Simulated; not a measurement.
# TiAl: a trial structure relaxed, part 2 of 3

Where does this trial cell of TiAl go when cell and atoms are let free?

DFT PBE, scalar-relativistic, plane waves, PAW. The steps go on from the part before.

**3. Coarse relaxation**

Input file input.yaml:

```yaml
crystal:
  lattice:
    - [2.8373, 0.0, 0.0]
    - [0.0, 4.95243, 0.0]
    - [0.0, 0.0, 14.0]
  atoms:
    - { symbol: Ti, position: [0.5, 0.0, 0.5] }
    - { symbol: Al, position: [0.0, 0.5, 0.5] }
  periodic: [true, true, false]
basis:
  ecutwfc: 420
kpoints:
  mp_grid: { grid: [6, 4, 1] }
hamiltonian:
  xc: pbe
scf:
  occupations: { method: gaussian, width: 0.1 }
  lower_state_search: "off"
output:
  forces: true
  stress: true
  eigenvalues: true
relax:
  adjacent_minimum: "off"
  f_tol: 0.04
  max_steps: 70
  cell: { stress_2d_tol: 0.16 }
```

The run is started by

```
dft run input.yaml --threads 1 --pin off --max-ram 2048MiB --backend cpu --events-out ev --progress --plain --runs-dir out
```

Output:

```text
Warning: crystal.periodic: the lattice vector that does not repeat stood 0.000° off the slab's normal, 14.000 Å along it as the deck builds it. The run solves the slab on a vector along the normal, 23.800 Å long, with every atom where it was (on the deck's vector they left 14.00 Å outside them, and the widest stretch free of ions among them is 0.00 Å). A fractional position that the run reports is one of the run's cell, which starts as this one, and not of the deck's: it goes into a deck with that cell's vectors. The slab on that cell runs as it stands in a deck that lists each atom with its symbol and moment, types crystal.periodic and leaves out crystal.checkpoint, crystal.saddle_side, crystal.structure_sha256, crystal.space_group, crystal.setting, crystal.reduce_to_primitive, crystal.supercell, crystal.defects and each atom's wyckoff. Where those keys changed the vectors of the plane, lay the indices of each lattice_plane and lattice_line anew on these rows. Along the normal they count this vector already. An outside_sphere can name other atoms there (type this run's as sites). In the order of the run's atom list the slab is: crystal.lattice: [[2.8373, 0.0, 0.0], [0.0, 4.95243, 0.0], [0.0, 0.0, 23.8]]; position: [0.49999999999999994, 0.0, 0.2941176470588235]; position: [0.0, 0.4999999999999999, 0.2941176470588235];
Warning: RAYON_NUM_THREADS=1 ignored (pool sized by the plan → 1); use --threads N
crystal.periodic: the lattice vector that does not repeat stood 0.000° off the slab's normal, 14.000 Å along it as the deck builds it. The run solves the slab on a vector along the normal, 23.800 Å long, with every atom where it was (on the deck's vector they left 14.00 Å outside them, and the widest stretch free of ions among them is 0.00 Å). A fractional position that the run reports is one of the run's cell, which starts as this one, and not of the deck's: it goes into a deck with that cell's vectors. The slab on that cell runs as it stands in a deck that lists each atom with its symbol and moment, types crystal.periodic and leaves out crystal.checkpoint, crystal.saddle_side, crystal.structure_sha256, crystal.space_group, crystal.setting, crystal.reduce_to_primitive, crystal.supercell, crystal.defects and each atom's wyckoff. Where those keys changed the vectors of the plane, lay the indices of each lattice_plane and lattice_line anew on these rows. Along the normal they count this vector already. An outside_sphere can name other atoms there (type this run's as sites). In the order of the run's atom list the slab is: crystal.lattice: [[2.8373, 0.0, 0.0], [0.0, 4.95243, 0.0], [0.0, 0.0, 23.8]]; position: [0.49999999999999994, 0.0, 0.2941176470588235]; position: [0.0, 0.4999999999999999, 0.2941176470588235];
Engine: dft, aarch64-unknown-linux-gnu
Pseudopotentials: kind: paw
Pseudopotential: Ti, paw, valence charge 12, recommended cutoff 420 eV (normal), Ti.paw
Pseudopotential: Al, paw, valence charge 3, recommended cutoff 420 eV (normal), Al.paw
Functional definition: PBE
  parameter kappa = 0.804
  parameter beta = 0.06672455060314922
  exchange = pbe_x(kappa = kappa, mu = beta*pi^2/3)
  correlation = pbe_c(beta = beta)
Crystal: 2 atoms, lattice volume = 334.426 Å³
Basis set: ecut = 420 eV, 6587 PW (Γ), exchange–correlation on 40×72×320 points (8 copies of the dense FFT grid, shifted against one another)
Bands: 12, of which v1, the nominal top of the filled ones, is band 8 counted from 1 (7 counted from 0)
Symmetry: 8 space group operations
Space group: Pmmm (ITA 47), of the structure as read, at distance tolerance 6.9e-5 Å
k-points: 12 of 24
Non-local potential: Ti, projectors of the file, l = 0: 3, l = 1: 2, l = 2: 3, l = 3: 1
Non-local potential: Al, projectors of the file, l = 0: 2, l = 1: 2, l = 2: 1
PAW form: soft (Blöchl's): semilocal exchange-correlation on the pseudo side does not see the compensation charge
PAW one-centre angular grid: Ti, 590 points (default); XC on 64 Gauss nodes
PAW one-centre angular grid: Al, 110 points (default); XC on 64 Gauss nodes
Initial density: superposition of atomic densities (neutral atoms: chi_scale 0, normalization atom), corrected by the library's trained network
Initial wavefunctions: pseudopotential atomic-orbital guess
Functional: x = pbe(κ = 0.804, μ = 0.2195149727645171), c = pbe(β = 0.06672455060314922)
SCF iter   1: F=—  HF=-3034.837645 eV  |F-HF|=—  |Δ(HF+E_count)|=         —  Δρ=4.18e-3  dr2=7.88e-2  ethr=1.77e-3  ⟨swp⟩=9.8  Hψ=1184  notcnv=0
preconditioner: auto → LDOS  [metal: Δε(μ)=0.063 eV  Ē_g=3.330 eV  σ=0.100 eV  W_gap=0.34  n_scr=26 (ndim 8)  ℏωp=5.4 eV  f_vac=0.761  D(μ)=3.68/eV (n_scr^D=20)  β→1.0]
SCF iter   2: F=—  HF=-3034.826693 eV  |F-HF|=—  |Δ(HF+E_count)|=   1.10e-2  Δρ=2.03e-3  dr2=8.05e-3  ethr=5.26e-4  ⟨swp⟩=3.2  Hψ=360  notcnv=0  defer=1
SCF iter   3: F=—  HF=-3034.827161 eV  |F-HF|=—  |Δ(HF+E_count)|=   4.68e-4  Δρ=8.95e-4  dr2=2.23e-3  ethr=5.37e-5  ⟨swp⟩=3.2  Hψ=300  notcnv=0  defer=1
SCF iter   4: F=—  HF=-3034.827437 eV  |F-HF|=—  |Δ(HF+E_count)|=   2.76e-4  Δρ=3.60e-4  dr2=5.81e-4  ethr=1.49e-5  ⟨swp⟩=1.8  Hψ=160  notcnv=0  defer=1
SCF iter   5: F=—  HF=-3034.827520 eV  |F-HF|=—  |Δ(HF+E_count)|=   8.23e-5  Δρ=1.52e-4  dr2=3.49e-5  ethr=3.87e-6  ⟨swp⟩=2.8  Hψ=220  notcnv=0  defer=1
SCF iter   6: F=—  HF=-3034.827611 eV  |F-HF|=—  |Δ(HF+E_count)|=   9.14e-5  Δρ=4.00e-5  dr2=3.24e-6  ethr=2.33e-7  ⟨swp⟩=2.9  Hψ=266  notcnv=0  defer=1
SCF iter   7: F=—  HF=-3034.827618 eV  |F-HF|=—  |Δ(HF+E_count)|=   7.39e-6  Δρ=1.21e-5  dr2=2.15e-7  ethr=2.16e-8  ⟨swp⟩=3.1  Hψ=239  notcnv=0  defer=1
SCF iter   8: F=-3034.827619 eV  HF=-3034.827619 eV  |F-HF|=4.07e-8  |Δ(HF+E_count)|=   8.17e-7  Δρ=3.00e-6  dr2=2.17e-8  ethr=6.67e-10  ⟨swp⟩=10.0  Hψ=827  notcnv=0
SCF 1 converged in 8 iterations: F = -3034.827619 eV  dr2 = 2.17e-8
relax step   1: F+E_penalty+E_count = -3034.82761924 eV  Δ(F+E_penalty+E_count) = +0.000e0 eV  max|allowed force component| = 2.514e-29 eV/Å  Δτ_max = 0.0000 Å  P = -3.402 N/m  Ω = 334.426 Å³  fix = [c, alpha, beta]  reactions: c +0.000 N/m  (8 SCF iters, dr2 threshold 1.00e-7 eV, accepted)
Crystal: 2 atoms, lattice volume = 313.154 Å³
Basis set: ecut = 420 eV, 6143 PW (Γ), exchange–correlation on 40×72×320 points (8 copies of the dense FFT grid, shifted against one another)
Initial density: handed on by an earlier stage of this run
Initial wavefunctions: those handed on with the density
iter 1 solved again at ethr=4.35e-4 eV; its pass at ethr=3.10e-3 eV (dr2=6.52e-2 eV) is discarded
SCF iter   1: F=—  HF=-3035.029919 eV  |F-HF|=—  |Δ(HF+E_count)|=         —  Δρ=3.40e-3  dr2=6.60e-2  ethr=4.35e-4  ⟨swp⟩=2.0  Hψ=1360  notcnv=0
preconditioner: auto → LDOS  [insulator: Δε(μ)=0.112 eV  Ē_g=3.563 eV  σ=0.100 eV  W_gap=0.57  n_scr=26 (ndim 8)  ℏωp=5.6 eV  f_vac=0.762  D(μ)=3.31/eV (n_scr^D=16)  ε∞_Penn≈3.4  β→1.0]
SCF iter   2: F=—  HF=-3035.010239 eV  |F-HF|=—  |Δ(HF+E_count)|=   1.97e-2  Δρ=1.36e-3  dr2=3.17e-3  ethr=4.35e-4  ⟨swp⟩=2.0  Hψ=226  notcnv=0
SCF iter   3: F=—  HF=-3035.013778 eV  |F-HF|=—  |Δ(HF+E_count)|=   3.54e-3  Δρ=6.24e-4  dr2=1.27e-3  ethr=2.12e-5  ⟨swp⟩=3.1  Hψ=255  notcnv=0
SCF iter   4: F=—  HF=-3035.013705 eV  |F-HF|=—  |Δ(HF+E_count)|=   7.28e-5  Δρ=3.43e-4  dr2=1.59e-4  ethr=8.46e-6  ⟨swp⟩=1.7  Hψ=185  notcnv=0
SCF iter   5: F=—  HF=-3035.013965 eV  |F-HF|=—  |Δ(HF+E_count)|=   2.60e-4  Δρ=1.22e-4  dr2=3.02e-5  ethr=1.06e-6  ⟨swp⟩=2.8  Hψ=229  notcnv=0
SCF iter   6: F=—  HF=-3035.014013 eV  |F-HF|=—  |Δ(HF+E_count)|=   4.79e-5  Δρ=4.02e-5  dr2=5.91e-6  ethr=2.01e-7  ⟨swp⟩=2.8  Hψ=223  notcnv=0
SCF iter   7: F=—  HF=-3035.014015 eV  |F-HF|=—  |Δ(HF+E_count)|=   2.08e-6  Δρ=1.26e-5  dr2=2.62e-7  ethr=3.94e-8  ⟨swp⟩=2.6  Hψ=200  notcnv=0
SCF iter   8: F=-3035.014017 eV  HF=-3035.014016 eV  |F-HF|=1.44e-7  |Δ(HF+E_count)|=   1.72e-6  Δρ=3.55e-6  dr2=3.19e-8  ethr=1.33e-9  ⟨swp⟩=8.7  Hψ=822  notcnv=0
SCF 2 converged in 8 iterations: F = -3035.014017 eV  dr2 = 3.19e-8
relax step   2: F+E_penalty+E_count = -3035.01401651 eV  Δ(F+E_penalty+E_count) = -1.864e-1 eV  max|allowed force component| = 1.262e-29 eV/Å  Δτ_max = 0.0000 Å  P = -1.533 N/m  Ω = 313.154 Å³  energy of the carried Pulay correction = +5.200e-4 eV  fix = [c, alpha, beta]  reactions: c +0.000 N/m  (8 SCF iters, dr2 threshold 2.00e-7 eV, accepted)
Crystal: 2 atoms, lattice volume = 298.745 Å³
Basis set: ecut = 420 eV, 5823 PW (Γ), exchange–correlation on 40×72×320 points (8 copies of the dense FFT grid, shifted against one another)
iter 1 solved again at ethr=5.03e-4 eV; its pass at ethr=3.10e-3 eV (dr2=7.54e-2 eV) is discarded
SCF iter   1: F=—  HF=-3035.123545 eV  |F-HF|=—  |Δ(HF+E_count)|=         —  Δρ=3.94e-3  dr2=7.60e-2  ethr=5.03e-4  ⟨swp⟩=1.9  Hψ=1448  notcnv=0
preconditioner: auto → LDOS  [metal: Δε(μ)=0.101 eV  Ē_g=3.828 eV  σ=0.100 eV  W_gap=0.45  n_scr=26 (ndim 8)  ℏωp=5.7 eV  f_vac=0.764  D(μ)=2.50/eV (n_scr^D=8)  β→1.0]
SCF iter   2: F=—  HF=-3035.103036 eV  |F-HF|=—  |Δ(HF+E_count)|=   2.05e-2  Δρ=2.25e-3  dr2=1.10e-2  ethr=5.03e-4  ⟨swp⟩=2.2  Hψ=248  notcnv=0
SCF iter   3: F=—  HF=-3035.105580 eV  |F-HF|=—  |Δ(HF+E_count)|=   2.54e-3  Δρ=8.76e-4  dr2=2.40e-3  ethr=7.33e-5  ⟨swp⟩=2.4  Hψ=289  notcnv=0
SCF iter   4: F=—  HF=-3035.106424 eV  |F-HF|=—  |Δ(HF+E_count)|=   8.44e-4  Δρ=4.03e-4  dr2=2.69e-4  ethr=1.60e-5  ⟨swp⟩=1.7  Hψ=190  notcnv=0
SCF iter   5: F=—  HF=-3035.106981 eV  |F-HF|=—  |Δ(HF+E_count)|=   5.58e-4  Δρ=1.18e-4  dr2=1.52e-5  ethr=1.80e-6  ⟨swp⟩=3.0  Hψ=230  notcnv=0
SCF iter   6: F=—  HF=-3035.107109 eV  |F-HF|=—  |Δ(HF+E_count)|=   1.28e-4  Δρ=3.47e-5  dr2=1.59e-6  ethr=1.01e-7  ⟨swp⟩=2.9  Hψ=275  notcnv=0
SCF iter   7: F=-3035.107120 eV  HF=-3035.107119 eV  |F-HF|=7.71e-7  |Δ(HF+E_count)|=   9.67e-6  Δρ=6.87e-6  dr2=6.61e-8  ethr=1.33e-9  ⟨swp⟩=10.6  Hψ=952  notcnv=0
SCF 3 converged in 7 iterations: F = -3035.107120 eV  dr2 = 6.61e-8
relax step   3: F+E_penalty+E_count = -3035.10711960 eV  Δ(F+E_penalty+E_count) = -9.310e-2 eV  max|allowed force component| = 1.078e-28 eV/Å  Δτ_max = 0.0000 Å  P = +0.265 N/m  Ω = 298.745 Å³  energy of the carried Pulay correction = +8.809e-4 eV  fix = [c, alpha, beta]  reactions: c +0.000 N/m  (7 SCF iters, dr2 threshold 2.00e-7 eV, accepted)
Crystal: 2 atoms, lattice volume = 297.867 Å³
Basis set: ecut = 420 eV, 5827 PW (Γ), exchange–correlation on 40×72×320 points (8 copies of the dense FFT grid, shifted against one another)
iter 1 solved again at ethr=2.68e-5 eV; its pass at ethr=3.10e-3 eV (dr2=4.02e-3 eV) is discarded
SCF iter   1: F=—  HF=-3035.113582 eV  |F-HF|=—  |Δ(HF+E_count)|=         —  Δρ=1.18e-3  dr2=4.70e-3  ethr=2.68e-5  ⟨swp⟩=2.0  Hψ=1423  notcnv=0
preconditioner: auto → LDOS  [insulator: Δε(μ)=0.108 eV  Ē_g=3.869 eV  σ=0.100 eV  W_gap=0.51  n_scr=30 (ndim 8)  ℏωp=5.7 eV  f_vac=0.768  D(μ)=2.99/eV (n_scr^D=16)  ε∞_Penn≈3.2  β→1.0]
SCF iter   2: F=—  HF=-3035.111879 eV  |F-HF|=—  |Δ(HF+E_count)|=   1.70e-3  Δρ=7.35e-4  dr2=5.55e-4  ethr=2.68e-5  ⟨swp⟩=2.6  Hψ=235  notcnv=0
SCF iter   3: F=—  HF=-3035.112620 eV  |F-HF|=—  |Δ(HF+E_count)|=   7.41e-4  Δρ=3.14e-4  dr2=2.83e-4  ethr=3.70e-6  ⟨swp⟩=2.8  Hψ=245  notcnv=0
SCF iter   4: F=—  HF=-3035.112755 eV  |F-HF|=—  |Δ(HF+E_count)|=   1.35e-4  Δρ=1.49e-4  dr2=6.68e-5  ethr=1.89e-6  ⟨swp⟩=1.8  Hψ=157  notcnv=0
SCF iter   5: F=—  HF=-3035.112856 eV  |F-HF|=—  |Δ(HF+E_count)|=   1.00e-4  Δρ=5.24e-5  dr2=4.37e-6  ethr=4.45e-7  ⟨swp⟩=2.2  Hψ=195  notcnv=0
SCF iter   6: F=—  HF=-3035.112877 eV  |F-HF|=—  |Δ(HF+E_count)|=   2.15e-5  Δρ=1.58e-5  dr2=3.48e-7  ethr=2.92e-8  ⟨swp⟩=3.0  Hψ=267  notcnv=0
SCF iter   7: F=-3035.112881 eV  HF=-3035.112880 eV  |F-HF|=6.21e-7  |Δ(HF+E_count)|=   3.20e-6  Δρ=4.28e-6  dr2=2.14e-8  ethr=1.33e-9  ⟨swp⟩=10.2  Hψ=896  notcnv=0
SCF 4 converged in 7 iterations: F = -3035.112881 eV  dr2 = 2.14e-8
relax step   4: F+E_penalty+E_count = -3035.11288091 eV  Δ(F+E_penalty+E_count) = -5.761e-3 eV  max|allowed force component| = 1.262e-29 eV/Å  Δτ_max = 0.0000 Å  P = +0.423 N/m  Ω = 297.867 Å³  energy of the carried Pulay correction = +8.960e-4 eV  fix = [c, alpha, beta]  reactions: c +0.000 N/m  (7 SCF iters, dr2 threshold 2.00e-7 eV, accepted)
Crystal: 2 atoms, lattice volume = 300.287 Å³
Basis set: ecut = 420 eV, 5883 PW (Γ), exchange–correlation on 40×72×320 points (8 copies of the dense FFT grid, shifted against one another)
iter 1 solved again at ethr=7.66e-6 eV; its pass at ethr=3.10e-3 eV (dr2=1.15e-3 eV) is discarded
SCF iter   1: F=—  HF=-3035.114467 eV  |F-HF|=—  |Δ(HF+E_count)|=         —  Δρ=3.90e-4  dr2=1.09e-3  ethr=7.66e-6  ⟨swp⟩=2.8  Hψ=1329  notcnv=0
preconditioner: auto → LDOS  [metal: Δε(μ)=0.101 eV  Ē_g=3.840 eV  σ=0.100 eV  W_gap=0.48  n_scr=30 (ndim 8)  ℏωp=5.7 eV  f_vac=0.768  D(μ)=3.20/eV (n_scr^D=20)  β→1.0]
SCF iter   2: F=—  HF=-3035.114007 eV  |F-HF|=—  |Δ(HF+E_count)|=   4.60e-4  Δρ=2.45e-4  dr2=7.35e-5  ethr=7.29e-6  ⟨swp⟩=2.2  Hψ=187  notcnv=0
SCF iter   3: F=—  HF=-3035.114213 eV  |F-HF|=—  |Δ(HF+E_count)|=   2.05e-4  Δρ=8.35e-5  dr2=1.76e-5  ethr=4.90e-7  ⟨swp⟩=3.2  Hψ=260  notcnv=0
SCF iter   4: F=—  HF=-3035.114214 eV  |F-HF|=—  |Δ(HF+E_count)|=   1.73e-6  Δρ=3.14e-5  dr2=2.33e-6  ethr=1.17e-7  ⟨swp⟩=2.1  Hψ=190  notcnv=0
SCF iter   5: F=—  HF=-3035.114222 eV  |F-HF|=—  |Δ(HF+E_count)|=   7.61e-6  Δρ=1.48e-5  dr2=2.99e-7  ethr=1.55e-8  ⟨swp⟩=2.7  Hψ=223  notcnv=0
SCF iter   6: F=-3035.114225 eV  HF=-3035.114225 eV  |F-HF|=7.28e-7  |Δ(HF+E_count)|=   2.82e-6  Δρ=5.67e-6  dr2=3.71e-8  ethr=1.33e-9  ⟨swp⟩=8.8  Hψ=858  notcnv=0
SCF 5 converged in 6 iterations: F = -3035.114225 eV  dr2 = 3.71e-8
relax step   5: F+E_penalty+E_count = -3035.11422546 eV  Δ(F+E_penalty+E_count) = -1.345e-3 eV  max|allowed force component| = 2.519e-29 eV/Å  Δτ_max = 0.0000 Å  P = +0.018 N/m  Ω = 300.287 Å³  energy of the carried Pulay correction = +8.306e-4 eV  fix = [c, alpha, beta]  reactions: c +0.000 N/m  (6 SCF iters, dr2 threshold 2.00e-7 eV, accepted)
Basis set: ecut = 420 eV, 5883 PW (Γ), exchange–correlation on 36×72×320 points (8 copies of the dense FFT grid, shifted against one another)
Initial wavefunctions: pseudopotential atomic-orbital guess (no wavefunctions were taken with the density)
iter 1 solved again at ethr=9.22e-7 eV; its pass at ethr=3.10e-3 eV (dr2=1.38e-4 eV) is discarded
SCF iter   1: F=—  HF=-3035.113550 eV  |F-HF|=—  |Δ(HF+E_count)|=         —  Δρ=3.81e-5  dr2=5.50e-7  ethr=9.22e-7  ⟨swp⟩=5.2  Hψ=1762  notcnv=0
preconditioner: auto → LDOS  [metal: Δε(μ)=0.101 eV  Ē_g=3.844 eV  σ=0.100 eV  W_gap=0.48  n_scr=30 (ndim 8)  ℏωp=5.7 eV  f_vac=0.767  D(μ)=3.07/eV (n_scr^D=16)  β→1.0]
SCF iter   2: F=—  HF=-3035.113702 eV  |F-HF|=—  |Δ(HF+E_count)|=   1.52e-4  Δρ=1.63e-5  dr2=9.26e-7  ethr=3.67e-9  ⟨swp⟩=3.7  Hψ=325  notcnv=0
SCF iter   3: F=—  HF=-3035.113703 eV  |F-HF|=—  |Δ(HF+E_count)|=   1.40e-7  Δρ=3.96e-6  dr2=3.54e-8  ethr=3.67e-9  ⟨swp⟩=3.0  Hψ=252  notcnv=0
SCF iter   4: F=—  HF=-3035.113703 eV  |F-HF|=—  |Δ(HF+E_count)|=   3.79e-7  Δρ=2.33e-6  dr2=2.16e-8  ethr=2.36e-10  ⟨swp⟩=3.5  Hψ=303  notcnv=0
SCF iter   5: F=—  HF=-3035.113703 eV  |F-HF|=—  |Δ(HF+E_count)|=   9.51e-8  Δρ=8.38e-7  dr2=9.05e-10  ethr=1.44e-10  ⟨swp⟩=2.6  Hψ=199  notcnv=0
SCF iter   6: F=-3035.113703 eV  HF=-3035.113703 eV  |F-HF|=1.25e-8  |Δ(HF+E_count)|=   4.09e-8  Δρ=3.13e-7  dr2=1.18e-10  ethr=1.37e-12  ⟨swp⟩=10.3  Hψ=848  notcnv=0
SCF 6 converged in 6 iterations: F = -3035.113703 eV  dr2 = 1.18e-10
relax step   6: F+E_penalty+E_count = -3035.11370312 eV  Δ(F+E_penalty+E_count) = +5.223e-4 eV  max|allowed force component| = 2.524e-29 eV/Å  Δτ_max = 0.0000 Å  P = +0.016 N/m  Ω = 300.287 Å³  fix = [c, alpha, beta]  reactions: c +0.000 N/m  stress off target by 1.74e-2 N/m on what of the cell is left free  SCF on the basis re-selected at this cell (its energy is not comparable with the rows above)  (6 SCF iters)
basis re-selected at this cell: Δ(F+E_penalty+E_count) = +5.223e-4 eV, ΔP = -0.002 N/m vs the last step (what re-selecting the basis moved, of the pressure what is left beyond the Pulay correction that the steps carried, after the strain that the cell walked since its last selection, with what the two solves' SCF thresholds leave and, on support functions, any second-order correction that the steps lacked; it is no measure of the basis error at this ecutwfc). The dense FFT grid was sized anew with the basis: this SCF ran on 18×36×160 points, the steps before it on 20×36×160, so part of this shift can come from that change (see relax.cell in the input reference). This SCF's stress stands 1.74e-2 N/m from its target on what of the cell is left free (relax.cell.stress_2d_tol is 1.60e-1 N/m) and its largest allowed force component is 2.52e-29 eV/Å (relax.f_tol is 4.00e-2 eV/Å): within both
SCF converged after 6 iterations
Free energy (F): -3035.113703 eV
Harris-Foulkes:  -3035.113703 eV  (|F-HF|=1.25e-8)
Internal energy: -3035.098370 eV  (E = F + TS)
E sigma→0 (E₀):  -3035.106037 eV
Entropy (-TS):   -0.015333 eV (-7.667 meV/atom)
Fermi energy:    -4.183504 eV
--- Per-component energies (eV) ---
  E_band       = -390.112757
  E_kinetic    = 293.163118
  E_local      = -9821.957055  (includes V_loc(G=0)·N_el)
  E_nonlocal   = 21.152952
  E_hartree    = 4720.506704
  E_xc         = -134.619343
  E_vxc        = -147.335013  (∫ρ·V_xc dr)
  E_paw        = -1516.100197  (= ΣΔE_a)
  E_vpaw       = -176.150174  (= ΣTr[D̂ρ^β])
  E_aug_tail   = 0.000122  (compensation charges beyond the density's cutoff)
  E_ewald      = 3402.755329
  E_smearing   = -0.015333  (= −TS)
  E_closure    = -0.000000  (closes the sum)
  Σ components = -3035.113703   (vs F -3035.113703, Δ=0.00e0)
--- Forces (eV/Å), atoms counted from 1 ---
  atom   1  Ti     0.00000000     0.00000000     0.00000000
  atom   2  Al     0.00000000     0.00000000     0.00000000
  max |Σ_I F_I| component: 5.05e-29 eV/Å
--- 2D stress c σ (N/m, compression-positive) ---
        0.015026       0.000000       0.000000
        0.000000       0.017366       0.000000
        0.000000       0.000000       0.000000
  P = ½ c Tr σ = 0.0162 N/m
--- Band table (eV; the first three rows and the last of 12) ---
  k-point 0: bands = ["-61.0807", "-37.6642", "-37.3683", "-36.4011", "-11.1582", "-5.6205", "-5.2356", "-4.8704", "-4.1046", "-4.0958", "-1.2019", "-1.1180"]
  k-point 1: bands = ["-61.0807", "-37.6641", "-37.3693", "-36.4011", "-10.8257", "-6.7420", "-5.4494", "-4.8704", "-4.0228", "-3.5689", "-1.2010", "-1.1250"]
  k-point 2: bands = ["-61.0806", "-37.6641", "-37.3704", "-36.4011", "-10.3438", "-7.7806", "-5.5972", "-4.8603", "-3.9349", "-2.7966", "-1.6619", "-1.2001"]
  k-point 11: bands = ["-60.9060", "-37.5299", "-37.5147", "-37.2255", "-6.7013", "-5.5070", "-4.9072", "-3.4798", "-3.0555", "-2.3809", "-2.2231", "-0.8137"]
--- Relaxed structure (5 steps of the walk, 5 accepted, 1 SCFs on fresh bases) ---
  F+E_penalty+E_count = -3035.11370312 eV   max|allowed force component| = 2.524e-29 eV/Å   (the final SCF, on the basis selected at the relaxed cell)
  cell:  # Å, volume = 300.2865 Å³
    - [2.5377094196389907, 0.0, 0.0]
    - [0.0, 4.971838524513559, 0.0]
    - [0.0, 0.0, 23.8]
  atoms:
    - { symbol: Ti, position: [0.4999999999999999, 0.0, 0.29411764705882354] }
    - { symbol: Al, position: [-5.0909225612040566e-34, 0.49999999999999994, 0.29411764705882354] }
```

Run time: 24 s. Hardware: 1 thread of Arm Neoverse V1, shared host; peak memory 0.47 GiB.

The steps of the relaxation:

```
step  energy from step 1 (eV/cell)  largest force component (eV/Å)  area (Å²)
   1                        0.0000                          0.0000     14.052
   2                       -0.1864                          0.0000     13.158
   3                       -0.2795                          0.0000     12.552
   4                       -0.2853                          0.0000     12.515
   5                       -0.2866                          0.0000     12.617
   6                       -0.2861                          0.0000     12.617
```

Step 1 is the start. The plane-wave basis is chosen anew at step 6, where the geometry repeats and the energy can jump. The program itself set the box along c to 23.8 Å, to cut off the images.

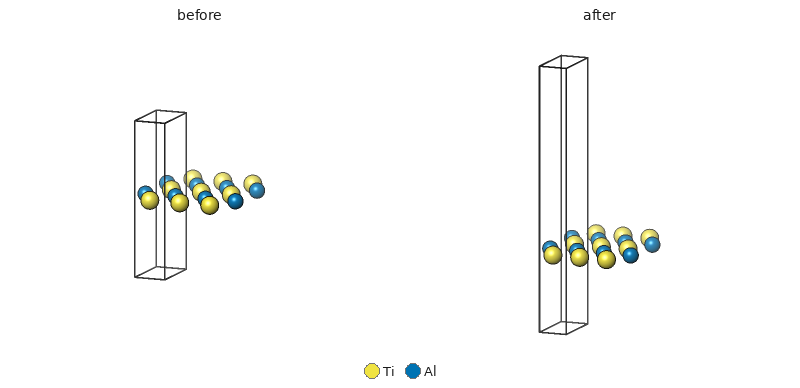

The sheet before (left) and after (right) the relaxation, at one scale.

|  | before | after |
| --- | --- | --- |
| a (Å) | 2.837 | 2.538 |
| b (Å) | 4.952 | 4.972 |
| γ (°) | 90.0 | 90.0 |
| area (Å²/atom) | 7.03 | 6.31 |
| thickness between outermost nuclei (Å) | 0.00 | 0.00 |
| shortest distance (Å) | 2.837 | 2.538 |
| layer group | pmmm (No. 37) | pmmm (No. 37) |

(Continued in part 3 of 3.)
